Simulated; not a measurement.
**Geometry relaxation, with input and output: GaN2**

GaN2 (slab, 3 atoms in the cell), set up with DFT PBE+D3(BJ), scalar-relativistic, plane waves, PAW, PAW set soft_1.

The input holds or restrains some coordinates. Forces given for the steps count only the free coordinates.

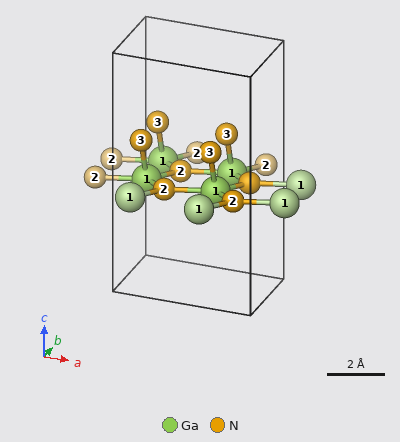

The structure as given in the input (ball-and-stick view of the 2 × 2 repeat of the cell, with the vacuum cut short, seen slightly off an axis; neighbours outside the cell are drawn fainter; atoms are numbered from 1 in the order of the input). An atom can appear more than once, as a periodic image.

**What the run reported**

```json
{"quantity": "outcome", "value": "refused by the program"}
{"quantity": "hardware", "value": "1 thread of Arm Neoverse V2, 24 GiB of memory available, shared host"}
```

The program refused the input: “invalid value for `relax.constraints`: `sites: []` names no atom of the resolved cell”

**The input**
```yaml
crystal:
  lattice:
    - [3.2065727982, 0.0, 0.0]
    - [-1.6032863991, 2.7769735023, 0.0]
    - [0.0, 0.0, 15.5]
  atoms:
    - { symbol: Ga, position: [0.3333333333, 0.6666666667, 0.2580645161] }
    - { symbol: "N", position: [0.6666666667, 0.3333333333, 0.2580645161] }
    - { symbol: "N", position: [0.3333333333, 1.3333333333, 0.3625806452], spin: 3.0 }
basis:
  ecutwfc: 420
kpoints:
  mp_grid: { grid: [9, 9, 1] }
hamiltonian:
  xc: pbe
  pseudopotentials: { kind: paw, paw: { folder: soft_1 } }
  dispersion: d3bj
scf:
  occupations: { method: gaussian, width: 0.05 }
output:
  forces: true
  eigenvalues: true
  populations: true
magnetization:
  spin_polarized: true
relax:
  adjacent_minimum: "off"
  f_tol: 0.025
  max_steps: 30
  constraints: [{ sites: [] }, { sites: [2], fix: xy }]
efield:
  axis: 3
  dipole_correction: true
  ramp_width: 0.04
```

Launched with:
```bash
dft run input.yaml --threads 1 --pin off --max-ram 3072MiB --backend cpu --events-out ev --progress --plain --runs-dir out
```

**What the program printed**
```
Error: invalid value for `relax.constraints`: `sites: []` names no atom of the resolved cell
```

The PBE+D3(BJ) relaxation behind this (3 atoms in its input) lasted 0.05 s of wall time on one thread of Arm Neoverse V2. The machine was shared with other jobs. The program was a development build.
